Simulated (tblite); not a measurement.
C$_{3}$H$_{3}$F$_{2}$: geometry relaxation (part 1 of 2)

C$_{3}$H$_{3}$F$_{2}$, multiplicity 2, computed with GFN2-xTB, U-SCC (tblite 0.8.0).

The geometry comes from this level: GFN2-xTB.

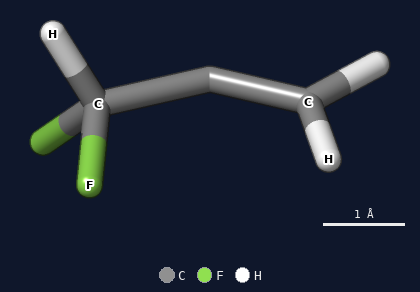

*The input geometry (stick view, seen at a tilt).*

## The input (script.py)
```python
import json
import numpy as np
from tblite.interface import Calculator
from tblite.interface import symbols_to_numbers
from scipy.optimize import minimize

symbols = list(map(str, np.loadtxt("molecule.xyz", skiprows=2, usecols=0, dtype=str, ndmin=1)))
numbers = np.array(symbols_to_numbers(symbols))
positions = np.loadtxt("molecule.xyz", skiprows=2, usecols=(1, 2, 3), ndmin=2) / 0.529177210903

tb = Calculator("GFN2-xTB", numbers, positions, charge=0, uhf=1)
tb.set("verbosity", 0)
tb.set("accuracy", 0.01)
tb.add("spin-polarization", 1.0)
last, frames, energies, grads = [None], [], [], []

def fun(x):
    tb.update(x.reshape(-1, 3))
    last[0] = tb.singlepoint(last[0])
    return float(last[0].get('energy')), last[0].get('gradient').ravel()

def show(x):
    e, g = fun(x)
    frames.append(x.reshape(-1, 3).tolist())
    energies.append(e)
    grads.append(g.reshape(-1, 3).tolist())
    print(f"{len(energies) - 1:4d} {e:16.9f} {np.abs(g).max():12.3e} {np.linalg.norm(g):12.3e}")

print("step      energy/Eh       max grad     grad norm")
show(positions.ravel())
opt = minimize(fun, positions.ravel(), jac=True, method="BFGS", callback=show, options={"gtol": 3e-05, "maxiter": 500})
print("converged:", opt.success, "-", opt.message)
fun(opt.x)
result = last[0]
final = opt.x.reshape(-1, 3)
print("final geometry (angstrom)")
for s, p in zip(symbols, final * 0.529177210903):
    print(f"{s:<2} {p[0]:12.6f} {p[1]:12.6f} {p[2]:12.6f}")
print(f"total energy: {result.get('energy') * 2625.4996:.8f} kJ/mol")
eps = np.atleast_2d(result.get("orbital-energies")) * 27.211386
occ = np.atleast_2d(result.get("orbital-occupations"))
filled = occ.sum(axis=0) if eps.shape[0] == 1 else occ[0]
homo = np.nonzero(filled > 0.5)[0].max()
print(f"HOMO {eps[0, homo]:.4f} eV")
if homo + 1 < eps.shape[1]:
    print(f"LUMO {eps[0, homo + 1]:.4f} eV, gap {eps[0, homo + 1] - eps[0, homo]:.4f} eV")
mu = result.get("dipole") * 2.541746
print(f"|mu|: {np.linalg.norm(mu):.4f} D, components " + " ".join(f"{c:.4f}" for c in mu))
q = result.get("charges")
print("Charges:", " ".join(f"{s}{i + 1}={c:+.4f}" for i, (s, c) in enumerate(zip(symbols, q))))
out = {k: np.asarray(result.get(k)).tolist() for k in ("energy", "gradient", "charges", "dipole", "orbital-energies", "orbital-occupations")}
out.update(symbols=symbols, positions=(positions * 0.529177210903).tolist(), final=final.tolist(), frames=frames, step_energies=energies, grads=grads, success=bool(opt.success))
json.dump(out, open("results.json", "w"))
```

## File molecule.xyz
```
8
start geometry
C     -0.449670     0.693650     1.227830
C     -0.292540    -0.288480     0.408220
C      0.330540    -0.636110    -0.863490
F     -0.573020    -1.112830    -1.755500
F      0.905120     0.457160    -1.474960
H     -0.043210     1.692870     1.058540
H     -1.001550     0.588290     2.150130
H      1.124330    -1.394550    -0.750760
```

Run on 1 thread of Intel Xeon @ 2.70GHz, 189 GiB of memory available, shared host.

Launch command:
```bash
python script.py
```

## Output
```
step      energy/Eh       max grad     grad norm
   0    -17.293905158    4.685e-03    8.425e-03
   1    -17.293937826    2.569e-03    4.454e-03
   2    -17.293949035    6.977e-04    1.507e-03
   3    -17.293951301    3.382e-04    8.351e-04
   4    -17.293952182    3.130e-04    7.408e-04
   5    -17.293953149    2.155e-04    5.780e-04
   6    -17.293953549    1.693e-04    4.285e-04
   7    -17.293953811    1.369e-04    3.251e-04
   8    -17.293953968    1.062e-04    3.049e-04
   9    -17.293954144    1.397e-04    3.374e-04
  10    -17.293954382    2.022e-04    4.133e-04
  11    -17.293954746    2.713e-04    5.105e-04
  12    -17.293955242    2.785e-04    5.775e-04
  13    -17.293955821    2.531e-04    5.711e-04
  14    -17.293956341    2.843e-04    4.958e-04
  15    -17.293956716    1.906e-04    4.107e-04
  16    -17.293956973    1.394e-04    3.530e-04
  17    -17.293957170    1.643e-04    3.127e-04
  18    -17.293957329    1.289e-04    2.736e-04
  19    -17.293957448    1.089e-04    2.429e-04
  20    -17.293957547    8.733e-05    2.466e-04
  21    -17.293957675    1.368e-04    3.011e-04
  22    -17.293957881    2.130e-04    3.980e-04
  23    -17.293958212    2.631e-04    5.021e-04
  24    -17.293958706    2.540e-04    5.761e-04
  25    -17.293959230    2.134e-04    5.692e-04
  26    -17.293959764    2.269e-04    5.481e-04
  27    -17.293960372    2.433e-04    6.015e-04
  28    -17.293961070    3.161e-04    6.741e-04
  29    -17.293961828    3.470e-04    6.414e-04
  30    -17.293962428    2.532e-04    5.037e-04
  31    -17.293962823    1.986e-04    4.366e-04
  32    -17.293963169    2.058e-04    4.590e-04
  33    -17.293963553    2.019e-04    4.615e-04
  34    -17.293963859    1.254e-04    3.470e-04
  35    -17.293964007    9.763e-05    2.166e-04
  36    -17.293964076    8.142e-05    1.961e-04
  37    -17.293964156    1.000e-04    2.414e-04
  38    -17.293964288    1.264e-04    3.177e-04
  39    -17.293964504    1.572e-04    3.955e-04
  40    -17.293964832    1.817e-04    4.482e-04
  41    -17.293965171    2.188e-04    4.359e-04
  42    -17.293965463    2.163e-04    4.024e-04
  43    -17.293965798    2.369e-04    4.248e-04
  44    -17.293966145    2.025e-04    4.712e-04
  45    -17.293966524    2.182e-04    4.449e-04
  46    -17.293966802    1.469e-04    3.114e-04
  47    -17.293966937    8.794e-05    1.992e-04
  48    -17.293966999    6.729e-05    1.706e-04
  49    -17.293967048    7.412e-05    1.547e-04
  50    -17.293967089    5.480e-05    1.147e-04
  51    -17.293967110    2.447e-05    6.516e-05
converged: True - Optimization terminated successfully.
final geometry (angstrom)
C     -0.454476     0.695901     1.227037
C     -0.269916    -0.302426     0.425928
C      0.338887    -0.638398    -0.861586
F     -0.585719    -1.076856    -1.751849
F      0.931006     0.451481    -1.449192
H     -0.094440     1.703796     1.017465
H     -0.979360     0.585300     2.163213
H      1.114018    -1.418799    -0.771006
total energy: -45405.30372920 kJ/mol
HOMO -10.3555 eV
LUMO -6.7172 eV, gap 3.6383 eV
|mu|: 2.9093 D, components 0.5371 0.0273 2.8592
Charges: C1=-0.0689 C2=-0.0541 C3=+0.3161 F4=-0.2184 F5=-0.2292 H6=+0.0952 H7=+0.0869 H8=+0.0723
```

## Trajectory as extended XYZ (Å, eV, eV/Å), 52 frames, from step=0 to step=51
```
8
Properties=species:S:1:pos:R:3:forces:R:3 step=0 energy=-470.59113
C    -0.4497    0.6936    1.2278   -0.0484   0.2409   0.2066
C    -0.2925   -0.2885    0.4082    0.0055  -0.1606  -0.0752
C     0.3305   -0.6361   -0.8635    0.0815   0.0556  -0.1702
F    -0.5730   -1.1128   -1.7555    0.0011  -0.0044   0.0150
F     0.9051    0.4572   -1.4750   -0.0403  -0.0813   0.0641
H    -0.0432    1.6929    1.0585    0.0024  -0.0282  -0.0216
H    -1.0015    0.5883    2.1501    0.0007  -0.0182  -0.0159
H     1.1243   -1.3945   -0.7508   -0.0024  -0.0038  -0.0029
8
Properties=species:S:1:pos:R:3:forces:R:3 step=1 energy=-470.59202
C    -0.4502    0.6961    1.2300    0.0061  -0.0446  -0.0460
C    -0.2925   -0.2901    0.4074   -0.0338   0.0885   0.1321
C     0.3314   -0.6355   -0.8652    0.0614   0.0248  -0.1054
F    -0.5730   -1.1129   -1.7553   -0.0091  -0.0115  -0.0101
F     0.9047    0.4563   -1.4743   -0.0187  -0.0394   0.0353
H    -0.0432    1.6926    1.0583    0.0150   0.0080  -0.0250
H    -1.0015    0.5881    2.1500   -0.0247  -0.0179   0.0298
H     1.1243   -1.3946   -0.7508    0.0039  -0.0079  -0.0106
8
Properties=species:S:1:pos:R:3:forces:R:3 step=2 energy=-470.59233
C    -0.4502    0.6963    1.2300   -0.0037  -0.0056  -0.0055
C    -0.2928   -0.2897    0.4085   -0.0010   0.0231   0.0359
C     0.3322   -0.6352   -0.8667    0.0194   0.0155  -0.0212
F    -0.5731   -1.1130   -1.7554   -0.0096  -0.0106  -0.0145
F     0.9044    0.4557   -1.4738   -0.0049  -0.0123   0.0157
H    -0.0430    1.6926    1.0580    0.0139   0.0115  -0.0216
H    -1.0018    0.5879    2.1502   -0.0199  -0.0124   0.0241
H     1.1243   -1.3947   -0.7509    0.0058  -0.0092  -0.0130
8
Properties=species:S:1:pos:R:3:forces:R:3 step=3 energy=-470.59239
C    -0.4503    0.6965    1.2302   -0.0071   0.0060   0.0085
C    -0.2928   -0.2895    0.4091    0.0107   0.0014   0.0003
C     0.3326   -0.6349   -0.8673   -0.0023   0.0012   0.0122
F    -0.5732   -1.1132   -1.7556   -0.0041  -0.0060  -0.0099
F     0.9043    0.4554   -1.4735    0.0025   0.0032   0.0046
H    -0.0428    1.6927    1.0577    0.0103   0.0087  -0.0174
H    -1.0021    0.5877    2.1506   -0.0138  -0.0078   0.0155
H     1.1244   -1.3948   -0.7511    0.0037  -0.0068  -0.0138
8
Properties=species:S:1:pos:R:3:forces:R:3 step=4 energy=-470.59241
C    -0.4505    0.6966    1.2303   -0.0068   0.0081   0.0107
C    -0.2927   -0.2894    0.4093    0.0116  -0.0021  -0.0059
C     0.3327   -0.6347   -0.8673   -0.0085  -0.0063   0.0161
F    -0.5733   -1.1133   -1.7558    0.0010  -0.0017  -0.0036
F     0.9043    0.4554   -1.4733    0.0041   0.0073   0.0012
H    -0.0426    1.6929    1.0573    0.0062   0.0035  -0.0135
H    -1.0024    0.5875    2.1509   -0.0087  -0.0046   0.0082
H     1.1245   -1.3949   -0.7513    0.0011  -0.0044  -0.0133
8
Properties=species:S:1:pos:R:3:forces:R:3 step=5 energy=-470.59244
C    -0.4507    0.6968    1.2306   -0.0040   0.0066   0.0075
C    -0.2924   -0.2892    0.4095    0.0080  -0.0012  -0.0037
C     0.3327   -0.6347   -0.8672   -0.0096  -0.0111   0.0104
F    -0.5734   -1.1135   -1.7561    0.0068   0.0043   0.0059
F     0.9043    0.4554   -1.4730    0.0033   0.0071   0.0000
H    -0.0423    1.6931    1.0567   -0.0008  -0.0049  -0.0068
H    -1.0028    0.5872    2.1514   -0.0014   0.0003  -0.0023
H     1.1246   -1.3952   -0.7519   -0.0024  -0.0011  -0.0110
8
Properties=species:S:1:pos:R:3:forces:R:3 step=6 energy=-470.59245
C    -0.4509    0.6970    1.2308   -0.0013   0.0030   0.0024
C    -0.2922   -0.2891    0.4096    0.0042   0.0004   0.0015
C     0.3327   -0.6348   -0.8671   -0.0046  -0.0073   0.0038
F    -0.5734   -1.1135   -1.7561    0.0062   0.0057   0.0083
F     0.9044    0.4555   -1.4729    0.0012   0.0033   0.0017
H    -0.0421    1.6931    1.0563   -0.0038  -0.0073  -0.0034
H    -1.0031    0.5871    2.1516    0.0013   0.0026  -0.0057
H     1.1246   -1.3953   -0.7522   -0.0031  -0.0004  -0.0087
8
Properties=species:S:1:pos:R:3:forces:R:3 step=7 energy=-470.59246
C    -0.4510    0.6971    1.2309    0.0007  -0.0010  -0.0023
C    -0.2920   -0.2890    0.4098    0.0013   0.0000   0.0051
C     0.3325   -0.6350   -0.8669    0.0019  -0.0005  -0.0005
F    -0.5733   -1.1134   -1.7560    0.0021   0.0050   0.0070
F     0.9044    0.4556   -1.4728   -0.0008  -0.0005   0.0037
H    -0.0421    1.6931    1.0560   -0.0047  -0.0057  -0.0015
H    -1.0032    0.5870    2.1517    0.0016   0.0037  -0.0055
H     1.1246   -1.3954   -0.7526   -0.0022  -0.0010  -0.0061
8
Properties=species:S:1:pos:R:3:forces:R:3 step=8 energy=-470.59246
C    -0.4510    0.6972    1.2310    0.0014  -0.0032  -0.0042
C    -0.2918   -0.2890    0.4099    0.0005  -0.0024   0.0052
C     0.3325   -0.6351   -0.8668    0.0055   0.0040  -0.0010
F    -0.5732   -1.1133   -1.7559   -0.0022   0.0036   0.0044
F     0.9044    0.4556   -1.4727   -0.0013  -0.0018   0.0045
H    -0.0421    1.6930    1.0558   -0.0040  -0.0024  -0.0010
H    -1.0033    0.5871    2.1516    0.0007   0.0039  -0.0037
H     1.1245   -1.3955   -0.7529   -0.0006  -0.0019  -0.0042
8
Properties=species:S:1:pos:R:3:forces:R:3 step=9 energy=-470.59247
C    -0.4511    0.6972    1.2310    0.0014  -0.0045  -0.0047
C    -0.2917   -0.2890    0.4101    0.0006  -0.0062   0.0034
C     0.3325   -0.6351   -0.8667    0.0072   0.0064  -0.0003
F    -0.5731   -1.1132   -1.7557   -0.0066   0.0023   0.0012
F     0.9044    0.4557   -1.4725   -0.0008  -0.0012   0.0044
H    -0.0422    1.6928    1.0556   -0.0026   0.0022  -0.0012
H    -1.0033    0.5872    2.1515   -0.0007   0.0038  -0.0010
H     1.1245   -1.3956   -0.7533    0.0014  -0.0029  -0.0019
8
Properties=species:S:1:pos:R:3:forces:R:3 step=10 energy=-470.59247
C    -0.4511    0.6972    1.2309    0.0011  -0.0048  -0.0039
C    -0.2914   -0.2892    0.4103    0.0014  -0.0104   0.0008
C     0.3327   -0.6351   -0.8665    0.0066   0.0058   0.0005
F    -0.5732   -1.1129   -1.7554   -0.0103   0.0014  -0.0018
F     0.9045    0.4557   -1.4722    0.0006   0.0012   0.0035
H    -0.0424    1.6926    1.0553   -0.0010   0.0069  -0.0016
H    -1.0034    0.5874    2.1514   -0.0022   0.0034   0.0019
H     1.1244   -1.3957   -0.7538    0.0037  -0.0035   0.0006
8
Properties=species:S:1:pos:R:3:forces:R:3 step=11 energy=-470.59248
C    -0.4512    0.6971    1.2308    0.0004  -0.0039  -0.0020
C    -0.2910   -0.2895    0.4108    0.0028  -0.0140  -0.0018
C     0.3330   -0.6351   -0.8663    0.0034   0.0015   0.0004
F    -0.5733   -1.1124   -1.7549   -0.0128   0.0015  -0.0044
F     0.9045    0.4558   -1.4717    0.0029   0.0049   0.0018
H    -0.0427    1.6925    1.0548    0.0004   0.0108  -0.0023
H    -1.0036    0.5877    2.1511   -0.0034   0.0027   0.0046
H     1.1244   -1.3961   -0.7547    0.0063  -0.0035   0.0038
8
Properties=species:S:1:pos:R:3:forces:R:3 step=12 energy=-470.59250
C    -0.4513    0.6969    1.2307   -0.0001  -0.0019   0.0003
C    -0.2904   -0.2902    0.4114    0.0045  -0.0143  -0.0028
C     0.3334   -0.6350   -0.8659   -0.0022  -0.0060  -0.0013
F    -0.5737   -1.1118   -1.7542   -0.0126   0.0030  -0.0058
F     0.9045    0.4561   -1.4709    0.0049   0.0082   0.0000
H    -0.0432    1.6923    1.0540    0.0008   0.0115  -0.0031
H    -1.0038    0.5882    2.1509   -0.0035   0.0016   0.0057
H     1.1244   -1.3966   -0.7559    0.0082  -0.0022   0.0069
8
Properties=species:S:1:pos:R:3:forces:R:3 step=13 energy=-470.59251
C    -0.4513    0.6967    1.2304   -0.0003   0.0007   0.0022
C    -0.2896   -0.2913    0.4123    0.0058  -0.0098  -0.0015
C     0.3339   -0.6350   -0.8656   -0.0079  -0.0130  -0.0038
F    -0.5744   -1.1109   -1.7535   -0.0091   0.0054  -0.0056
F     0.9047    0.4565   -1.4699    0.0054   0.0084  -0.0006
H    -0.0437    1.6923    1.0529   -0.0004   0.0076  -0.0036
H    -1.0042    0.5889    2.1506   -0.0018   0.0003   0.0044
H     1.1245   -1.3972   -0.7572    0.0083   0.0003   0.0086
8
Properties=species:S:1:pos:R:3:forces:R:3 step=14 energy=-470.59253
C    -0.4514    0.6965    1.2302    0.0001   0.0023   0.0024
C    -0.2887   -0.2923    0.4130    0.0061  -0.0020   0.0012
C     0.3343   -0.6351   -0.8654   -0.0101  -0.0146  -0.0051
F    -0.5751   -1.1100   -1.7529   -0.0039   0.0073  -0.0045
F     0.9049    0.4569   -1.4690    0.0035   0.0040   0.0005
H    -0.0442    1.6923    1.0520   -0.0027   0.0008  -0.0038
H    -1.0046    0.5895    2.1504    0.0010  -0.0008   0.0013
H     1.1248   -1.3978   -0.7583    0.0060   0.0030   0.0080
8
Properties=species:S:1:pos:R:3:forces:R:3 step=15 energy=-470.59254
C    -0.4514    0.6963    1.2300    0.0006   0.0022   0.0013
C    -0.2881   -0.2930    0.4135    0.0052   0.0042   0.0031
C     0.3345   -0.6353   -0.8653   -0.0078  -0.0098  -0.0037
F    -0.5757   -1.1093   -1.7526    0.0000   0.0075  -0.0037
F     0.9051    0.4572   -1.4684    0.0004  -0.0025   0.0025
H    -0.0445    1.6924    1.0513   -0.0046  -0.0044  -0.0038
H    -1.0048    0.5899    2.1504    0.0035  -0.0016  -0.0014
H     1.1251   -1.3982   -0.7589    0.0027   0.0044   0.0058
8
Properties=species:S:1:pos:R:3:forces:R:3 step=16 energy=-470.59254
C    -0.4515    0.6963    1.2300    0.0009   0.0010  -0.0001
C    -0.2877   -0.2934    0.4139    0.0034   0.0062   0.0030
C     0.3344   -0.6357   -0.8653   -0.0033  -0.0025  -0.0006
F    -0.5761   -1.1088   -1.7526    0.0015   0.0060  -0.0034
F     0.9052    0.4574   -1.4680   -0.0018  -0.0072   0.0038
H    -0.0448    1.6925    1.0509   -0.0051  -0.0057  -0.0039
H    -1.0049    0.5901    2.1503    0.0047  -0.0020  -0.0021
H     1.1253   -1.3983   -0.7591   -0.0004   0.0042   0.0034
8
Properties=species:S:1:pos:R:3:forces:R:3 step=17 energy=-470.59255
C    -0.4514    0.6962    1.2299    0.0009  -0.0004  -0.0010
C    -0.2873   -0.2936    0.4141    0.0013   0.0045   0.0016
C     0.3343   -0.6359   -0.8653    0.0009   0.0038   0.0024
F    -0.5763   -1.1084   -1.7526    0.0015   0.0039  -0.0032
F     0.9053    0.4574   -1.4677   -0.0023  -0.0084   0.0037
H    -0.0451    1.6924    1.0505   -0.0045  -0.0036  -0.0040
H    -1.0048    0.5902    2.1503    0.0047  -0.0023  -0.0010
H     1.1254   -1.3983   -0.7591   -0.0026   0.0027   0.0016
8
Properties=species:S:1:pos:R:3:forces:R:3 step=18 energy=-470.59255
C    -0.4514    0.6962    1.2299    0.0006  -0.0013  -0.0011
C    -0.2870   -0.2938    0.4144   -0.0010   0.0008  -0.0002
C     0.3343   -0.6361   -0.8653    0.0032   0.0066   0.0040
F    -0.5765   -1.1079   -1.7526    0.0011   0.0018  -0.0025
F     0.9053    0.4573   -1.4674   -0.0010  -0.0062   0.0022
H    -0.0454    1.6923    1.0501   -0.0033   0.0002  -0.0041
H    -1.0048    0.5902    2.1502    0.0041  -0.0026   0.0010
H     1.1255   -1.3983   -0.7593   -0.0038   0.0006   0.0007
8
Properties=species:S:1:pos:R:3:forces:R:3 step=19 energy=-470.59256
C    -0.4514    0.6962    1.2298    0.0001  -0.0012  -0.0006
C    -0.2867   -0.2939    0.4146   -0.0028  -0.0024  -0.0012
C     0.3343   -0.6361   -0.8651    0.0030   0.0056   0.0035
F    -0.5767   -1.1075   -1.7526    0.0011   0.0006  -0.0013
F     0.9053    0.4572   -1.4670    0.0014  -0.0018   0.0001
H    -0.0457    1.6922    1.0496   -0.0023   0.0033  -0.0041
H    -1.0047    0.5903    2.1501    0.0035  -0.0027   0.0029
H     1.1255   -1.3984   -0.7594   -0.0039  -0.0015   0.0007
8
Properties=species:S:1:pos:R:3:forces:R:3 step=20 energy=-470.59256
C    -0.4514    0.6961    1.2298   -0.0002  -0.0004   0.0001
C    -0.2864   -0.2941    0.4148   -0.0039  -0.0039  -0.0012
C     0.3344   -0.6361   -0.8650    0.0012   0.0025   0.0014
F    -0.5768   -1.1071   -1.7526    0.0015   0.0001   0.0002
F     0.9054    0.4571   -1.4667    0.0037   0.0027  -0.0016
H    -0.0460    1.6922    1.0492   -0.0021   0.0045  -0.0039
H    -1.0046    0.5903    2.1501    0.0033  -0.0026   0.0039
H     1.1255   -1.3984   -0.7596   -0.0034  -0.0029   0.0009
8
Properties=species:S:1:pos:R:3:forces:R:3 step=21 energy=-470.59256
C    -0.4514    0.6961    1.2297   -0.0006   0.0008   0.0009
C    -0.2862   -0.2944    0.4151   -0.0046  -0.0038  -0.0005
C     0.3345   -0.6361   -0.8648   -0.0013  -0.0017  -0.0016
F    -0.5769   -1.1066   -1.7525    0.0021  -0.0002   0.0017
F     0.9055    0.4570   -1.4664    0.0060   0.0070  -0.0027
H    -0.0464    1.6922    1.0486   -0.0024   0.0041  -0.0033
H    -1.0044    0.5903    2.1502    0.0034  -0.0021   0.0043
H     1.1254   -1.3986   -0.7598   -0.0026  -0.0042   0.0012
8
Properties=species:S:1:pos:R:3:forces:R:3 step=22 energy=-470.59257
C    -0.4514    0.6960    1.2296   -0.0011   0.0021   0.0016
C    -0.2860   -0.2948    0.4154   -0.0048  -0.0020   0.0003
C     0.3346   -0.6360   -0.8646   -0.0040  -0.0061  -0.0054
F    -0.5771   -1.1059   -1.7525    0.0026  -0.0007   0.0032
F     0.9057    0.4570   -1.4659    0.0080   0.0109  -0.0030
H    -0.0470    1.6923    1.0477   -0.0033   0.0023  -0.0022
H    -1.0040    0.5903    2.1503    0.0040  -0.0010   0.0043
H     1.1252   -1.3988   -0.7600   -0.0015  -0.0054   0.0013
8
Properties=species:S:1:pos:R:3:forces:R:3 step=23 energy=-470.59258
C    -0.4514    0.6958    1.2295   -0.0019   0.0032   0.0020
C    -0.2857   -0.2954    0.4159   -0.0041   0.0015   0.0008
C     0.3347   -0.6359   -0.8643   -0.0061  -0.0099  -0.0092
F    -0.5773   -1.1048   -1.7526    0.0026  -0.0018   0.0040
F     0.9062    0.4569   -1.4652    0.0094   0.0135  -0.0018
H    -0.0481    1.6925    1.0462   -0.0049  -0.0010  -0.0005
H    -1.0033    0.5901    2.1506    0.0051   0.0009   0.0039
H     1.1249   -1.3992   -0.7601   -0.0001  -0.0064   0.0008
```

Timing: the tblite run behind this (8 atoms in its input) needed 1.4 s on one thread of Intel Xeon at 2.7 GHz. The machine was shared with other jobs.
